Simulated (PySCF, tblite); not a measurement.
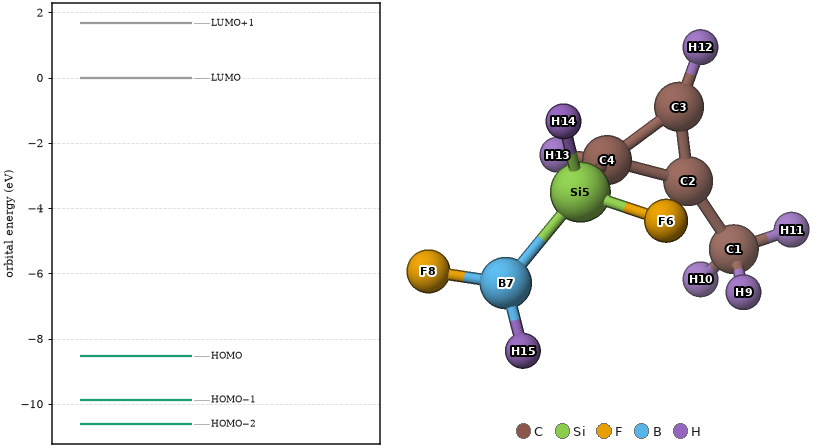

C₄H₇BF₂Si, SMILES CC1=C[C@@H]1[Si@H](F)BF. Kohn-Sham orbital energies near the frontier, ωB97X-D/def2-SVPD, PySCF, at a GFN2-xTB geometry (a minimum by its frequencies), isolated molecule; empty levels in grey, levels within 0.03 eV side by side.

Question: Where do the frontier orbitals lie?

Answer: HOMO at −8.54 eV, LUMO at −0.02 eV, 8.52 eV apart.

Question: On which atoms do HOMO and LUMO mostly sit?

Answer: HOMO: C3 26 %, C2 22 %, C4 19 %. LUMO: B7 46 %, Si5 20 %, F8 16 % (Löwdin shares).

Question: List the levels with the atoms that carry most of them (a dash for levels above zero or within 0.03 eV of another, where shares mean little).

Answer:
```csv
orbital,energy (eV),Löwdin shares
LUMO+1,1.66,–
LUMO,−0.02,"B7 46 %, Si5 20 %, F8 16 %"
HOMO,−8.54,"C3 26 %, C2 22 %, C4 19 %"
HOMO−1,−9.88,"C4 21 %, Si5 14 %, B7 13 %"
HOMO−2,−10.62,"C4 22 %, C2 16 %, B7 12 %"
```

Note: the tight-binding geometry is rougher than a DFT one and adds to the error; one conformer of a flexible molecule; empty levels above zero depend strongly on the basis.

Wall time with 15 atoms in the input: TDDFT wB97X-D/def2-SVPD in PySCF, 1.9 min, on one thread of Intel Xeon at 2.5 GHz. The hosts were shared with other jobs.
